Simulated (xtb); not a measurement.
**C$_{3}$H$_{10}$Sn: geometry relaxation (part 2 of 4)**

The same run, continued: C$_{3}$H$_{10}$Sn, SMILES C[CH2][SnH2][CH3]; GFN1-xTB (xtb 6.7.1). The geometry comes from this level: GFN2-xTB.

Geometry of the input (Å):
```
C  -0.7276  2.2414  -0.0136
C  -0.9326  0.7410  0.0423
Sn 0.9171  -0.4159  -0.0480
C  0.5633  -2.5540  0.0315
H  -1.6896  2.7487  0.0331
H  -0.1209  2.5843  0.8201
H  -0.2324  2.5342  -0.9347
H  -1.4487  0.4716  0.9627
H  -1.5653  0.4228  -0.7850
H  1.7785  -0.0326  -1.4400
H  1.9540  0.0357  1.1961
H  1.4993  -3.0950  -0.0259
H  0.0682  -2.8201  0.9580
H  -0.0633  -2.8620  -0.7967
```

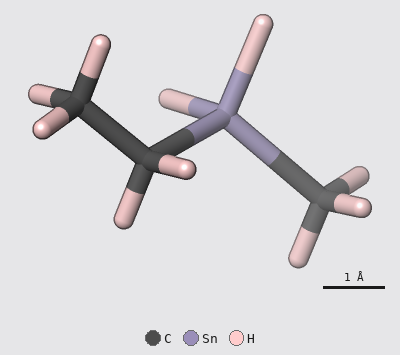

*The input geometry (stick view, seen at a tilt). Sticks mark near contacts.*

## The program's output, continued
```
 iter      E             dE          RMSdq      gap      omega  full diag
   1    -14.3598539 -0.143599E+02  0.487E-02    6.02       0.0  T
   2    -14.3598903 -0.363790E-04  0.116E-02    6.03       2.3  T
   3    -14.3598905 -0.224445E-06  0.591E-03    6.03       4.5  T
   4    -14.3598906 -0.271372E-07  0.151E-03    6.03      17.7  T
   5    -14.3598906 -0.442082E-10  0.515E-04    6.03      51.9  T
   6    -14.3598906 -0.594946E-09  0.637E-05    6.03     419.4  T
   7    -14.3598906 -0.708056E-11  0.301E-06    6.03    8879.3  T
     SCC iter.                  ...        0 min,  0.004 sec
     gradient                   ...        0 min,  0.013 sec
 * total energy  :   -14.1988419 Eh     change       -0.1736755E-03 Eh
   gradient norm :     0.0043134 Eh/α   predicted    -0.2903126E-03 (  67.16%)
   displ. norm   :     0.0940541 α      lambda       -0.2291844E-03
   maximum displ.:     0.0630208 α      in ANC's #5, #7, #1, ...

........................................................................
.............................. CYCLE    3 ..............................
........................................................................

 iter      E             dE          RMSdq      gap      omega  full diag
   1    -14.3596549 -0.143597E+02  0.404E-02    5.99       0.0  T
   2    -14.3596821 -0.271975E-04  0.901E-03    5.98       3.0  T
   3    -14.3596824 -0.321139E-06  0.376E-03    5.98       7.1  T
   4    -14.3596825 -0.354296E-07  0.117E-03    5.98      22.8  T
   5    -14.3596825 -0.967562E-09  0.390E-04    5.98      68.6  T
   6    -14.3596825 -0.255032E-10  0.102E-04    5.98     263.2  T
   7    -14.3596825 -0.121130E-10  0.848E-06    5.98    3151.6  T
     SCC iter.                  ...        0 min,  0.004 sec
     gradient                   ...        0 min,  0.013 sec
 * total energy  :   -14.1989410 Eh     change       -0.9910140E-04 Eh
   gradient norm :     0.0034608 Eh/α   predicted    -0.1156053E-03 (  16.65%)
   displ. norm   :     0.0501284 α      lambda       -0.6381595E-04
   maximum displ.:     0.0341917 α      in ANC's #1, #5, #10, ...

........................................................................
.............................. CYCLE    4 ..............................
........................................................................

 iter      E             dE          RMSdq      gap      omega  full diag
   1    -14.3598490 -0.143598E+02  0.146E-02    5.97       0.0  T
   2    -14.3598517 -0.267444E-05  0.562E-03    5.97       4.8  T
   3    -14.3598518 -0.787841E-07  0.201E-03    5.97      13.3  T
   4    -14.3598518 -0.684300E-08  0.467E-04    5.97      57.2  T
   5    -14.3598518 -0.168294E-09  0.142E-04    5.97     188.2  T
   6    -14.3598518 -0.637534E-11  0.319E-05    5.97     837.8  T
     SCC iter.                  ...        0 min,  0.004 sec
     gradient                   ...        0 min,  0.014 sec
 * total energy  :   -14.1989773 Eh     change       -0.3633428E-04 Eh
   gradient norm :     0.0012514 Eh/α   predicted    -0.3198883E-04 ( -11.96%)
   displ. norm   :     0.0880987 α      lambda       -0.2862192E-04
   maximum displ.:     0.0672224 α      in ANC's #1, #5, #8, ...

........................................................................
.............................. CYCLE    5 ..............................
........................................................................

 iter      E             dE          RMSdq      gap      omega  full diag
   1    -14.3601270 -0.143601E+02  0.110E-02    5.95       0.0  T
   2    -14.3601295 -0.251112E-05  0.285E-03    5.96       9.4  T
   3    -14.3601296 -0.312875E-07  0.120E-03    5.96      22.3  T
   4    -14.3601296 -0.281660E-08  0.268E-04    5.96      99.8  T
   5    -14.3601296 -0.226947E-10  0.861E-05    5.96     310.3  T
   6    -14.3601296 -0.305711E-11  0.103E-05    5.96    2603.7  T
     SCC iter.                  ...        0 min,  0.004 sec
     gradient                   ...        0 min,  0.011 sec
 * total energy  :   -14.1990012 Eh     change       -0.2390496E-04 Eh
   gradient norm :     0.0016572 Eh/α   predicted    -0.1436039E-04 ( -39.93%)
   displ. norm   :     0.0945647 α      lambda       -0.2754893E-04
   maximum displ.:     0.0685806 α      in ANC's #1, #5, #10, ...

........................................................................
.............................. CYCLE    6 ..............................
........................................................................

 iter      E             dE          RMSdq      gap      omega  full diag
   1    -14.3602032 -0.143602E+02  0.125E-02    5.95       0.0  T
   2    -14.3602060 -0.274229E-05  0.322E-03    5.95       8.3  T
   3    -14.3602060 -0.397395E-07  0.145E-03    5.95      18.5  T
   4    -14.3602060 -0.312532E-08  0.253E-04    5.95     105.6  T
   5    -14.3602060 -0.879972E-10  0.103E-04    5.95     259.9  T
   6    -14.3602060 -0.117666E-10  0.231E-05    5.95    1157.2  T
     SCC iter.                  ...        0 min,  0.002 sec
     gradient                   ...        0 min,  0.007 sec
 * total energy  :   -14.1990175 Eh     change       -0.1632501E-04 Eh
   gradient norm :     0.0011679 Eh/α   predicted    -0.1382900E-04 ( -15.29%)
   displ. norm   :     0.0366031 α      lambda       -0.1225103E-04
   maximum displ.:     0.0322622 α      in ANC's #1, #7, #10, ...

........................................................................
.............................. CYCLE    7 ..............................
........................................................................

 iter      E             dE          RMSdq      gap      omega  full diag
   1    -14.3603366 -0.143603E+02  0.889E-03    5.93       0.0  T
   2    -14.3603378 -0.120145E-05  0.198E-03    5.93      13.5  T
   3    -14.3603378 -0.185228E-07  0.777E-04    5.93      34.4  T
   4    -14.3603378 -0.217636E-08  0.230E-04    5.93     116.2  T
   5    -14.3603378 -0.486224E-10  0.933E-05    5.93     286.4  T
   6    -14.3603378 -0.234479E-11  0.203E-05    5.93    1314.5  T
     SCC iter.                  ...        0 min,  0.002 sec
     gradient                   ...        0 min,  0.008 sec
 * total energy  :   -14.1990278 Eh     change       -0.1025132E-04 Eh
   gradient norm :     0.0007520 Eh/α   predicted    -0.6130743E-05 ( -40.20%)
   displ. norm   :     0.0240259 α      lambda       -0.4320289E-05
   maximum displ.:     0.0201496 α      in ANC's #1, #5, #8, ...

........................................................................
.............................. CYCLE    8 ..............................
........................................................................

 iter      E             dE          RMSdq      gap      omega  full diag
   1    -14.3603209 -0.143603E+02  0.347E-03    5.92       0.0  T
   2    -14.3603211 -0.198554E-06  0.127E-03    5.92      21.0  T
   3    -14.3603211 -0.327253E-08  0.641E-04    5.92      41.7  T
   4    -14.3603211 -0.241718E-09  0.103E-04    5.92     260.2  T
   5    -14.3603211 -0.168932E-10  0.297E-05    5.92     899.7  T
     SCC iter.                  ...        0 min,  0.002 sec
     gradient                   ...        0 min,  0.008 sec
 * total energy  :   -14.1990312 Eh     change       -0.3448398E-05 Eh
   gradient norm :     0.0003979 Eh/α   predicted    -0.2160846E-05 ( -37.34%)
   displ. norm   :     0.0167114 α      lambda       -0.1732087E-05
   maximum displ.:     0.0148732 α      in ANC's #1, #8, #9, ...

........................................................................
.............................. CYCLE    9 ..............................
........................................................................

 iter      E             dE          RMSdq      gap      omega  full diag
   1    -14.3602034 -0.143602E+02  0.166E-03    5.92       0.0  T
   2    -14.3602035 -0.287595E-07  0.518E-04    5.92      51.6  T
   3    -14.3602035 -0.735335E-09  0.255E-04    5.92     104.8  T
   4    -14.3602035 -0.315108E-10  0.868E-05    5.92     307.8  T
   5    -14.3602035 -0.417089E-11  0.166E-05    5.92    1610.0  T
     SCC iter.                  ...        0 min,  0.002 sec
     gradient                   ...        0 min,  0.010 sec
 * total energy  :   -14.1990327 Eh     change       -0.1473902E-05 Eh
   gradient norm :     0.0003069 Eh/α   predicted    -0.8673432E-06 ( -41.15%)
   displ. norm   :     0.0139925 α      lambda       -0.9188111E-06
   maximum displ.:     0.0118215 α      in ANC's #1, #5, #8, ...

........................................................................
.............................. CYCLE   10 ..............................
........................................................................

 iter      E             dE          RMSdq      gap      omega  full diag
   1    -14.3601663 -0.143602E+02  0.208E-03    5.92       0.0  T
   2    -14.3601664 -0.474498E-07  0.629E-04    5.92      42.5  T
   3    -14.3601664 -0.189484E-08  0.194E-04    5.92     137.8  T
   4    -14.3601664 -0.549534E-10  0.733E-05    5.92     364.7  T
     SCC iter.                  ...        0 min,  0.002 sec
     gradient                   ...        0 min,  0.007 sec
 * total energy  :   -14.1990333 Eh     change       -0.5883859E-06 Eh
   gradient norm :     0.0002847 Eh/α   predicted    -0.4583750E-06 ( -22.10%)
   displ. norm   :     0.0128582 α      lambda       -0.8792217E-06
   maximum displ.:     0.0100591 α      in ANC's #1, #5, #11, ...

........................................................................
.............................. CYCLE   11 ..............................
........................................................................

 iter      E             dE          RMSdq      gap      omega  full diag
   1    -14.3602167 -0.143602E+02  0.250E-03    5.92       0.0  T
   2    -14.3602168 -0.740625E-07  0.621E-04    5.92      43.0  T
   3    -14.3602168 -0.239378E-08  0.178E-04    5.92     149.9  T
   4    -14.3602168 -0.105796E-09  0.580E-05    5.92     460.6  T
     SCC iter.                  ...        0 min,  0.002 sec
     gradient                   ...        0 min,  0.007 sec
 * total energy  :   -14.1990338 Eh     change       -0.4850626E-06 Eh
   gradient norm :     0.0002831 Eh/α   predicted    -0.4401986E-06 (  -9.25%)
   displ. norm   :     0.0075654 α      lambda       -0.5089440E-06
   maximum displ.:     0.0054278 α      in ANC's #1, #11, #4, ...

........................................................................
.............................. CYCLE   12 ..............................
........................................................................

 iter      E             dE          RMSdq      gap      omega  full diag
   1    -14.3602839 -0.143603E+02  0.804E-04    5.91       0.0  T
   2    -14.3602839 -0.515171E-08  0.367E-04    5.91      72.9  T
   3    -14.3602839 -0.262000E-09  0.161E-04    5.91     166.5  T
   4    -14.3602839 -0.538591E-11  0.519E-05    5.91     515.1  T
     SCC iter.                  ...        0 min,  0.002 sec
     gradient                   ...        0 min,  0.008 sec
 * total energy  :   -14.1990340 Eh     change       -0.2387456E-06 Eh
   gradient norm :     0.0001740 Eh/α   predicted    -0.2543747E-06 (   6.55%)
   displ. norm   :     0.0046970 α      lambda       -0.2730686E-06
   maximum displ.:     0.0030187 α      in ANC's #1, #8, #3, ...

........................................................................
.............................. CYCLE   13 ..............................
........................................................................

 iter      E             dE          RMSdq      gap      omega  full diag
   1    -14.3602527 -0.143603E+02  0.929E-04    5.91       0.0  T
   2    -14.3602527 -0.116442E-07  0.225E-04    5.91     118.9  T
   3    -14.3602527 -0.156295E-09  0.120E-04    5.91     222.3  T
   4    -14.3602527 -0.804867E-11  0.270E-05    5.91     988.4  T
     SCC iter.                  ...        0 min,  0.002 sec
     gradient                   ...        0 min,  0.007 sec
 * total energy  :   -14.1990342 Eh     change       -0.2194878E-06 Eh
   gradient norm :     0.0000560 Eh/α   predicted    -0.1347256E-06 ( -38.62%)
   displ. norm   :     0.0039580 α      lambda       -0.5683677E-07
   maximum displ.:     0.0033869 α      in ANC's #1, #5, #3, ...

........................................................................
.............................. CYCLE   14 ..............................
........................................................................

 iter      E             dE          RMSdq      gap      omega  full diag
   1    -14.3602292 -0.143602E+02  0.414E-04    5.91       0.0  T
   2    -14.3602292 -0.153460E-08  0.164E-04    5.91     163.0  T
   3    -14.3602292 -0.180389E-10  0.757E-05    5.91     353.1  T
     SCC iter.                  ...        0 min,  0.001 sec
     gradient                   ...        0 min,  0.008 sec
 * total energy  :   -14.1990343 Eh     change       -0.5691605E-07 Eh
   gradient norm :     0.0000362 Eh/α   predicted    -0.2795295E-07 ( -50.89%)
   displ. norm   :     0.0030809 α      lambda       -0.3109086E-07
   maximum displ.:     0.0026274 α      in ANC's #1, #3, #6, ...

   *** GEOMETRY OPTIMIZATION CONVERGED AFTER 14 ITERATIONS ***

------------------------------------------------------------------------
 total energy gain   :        -0.0003661 Eh       -0.2297 kcal/mol
 total RMSD          :         0.1174556 a0        0.0622 Å
 total power (kW/mol):        -0.0686574 (step)   -3.9999 (real)
------------------------------------------------------------------------
```

Cost: the xtb run behind this (14 atoms in its input) needed 1.6 s on one thread of Intel Xeon Platinum 8259CL (Skylake/Cascade Lake). Launch command: `xtb --gfn 1 --ohess vtight --input xcontrol -P 1 -- input.xyz > xtb.out`. The host was shared, so the time is rough.
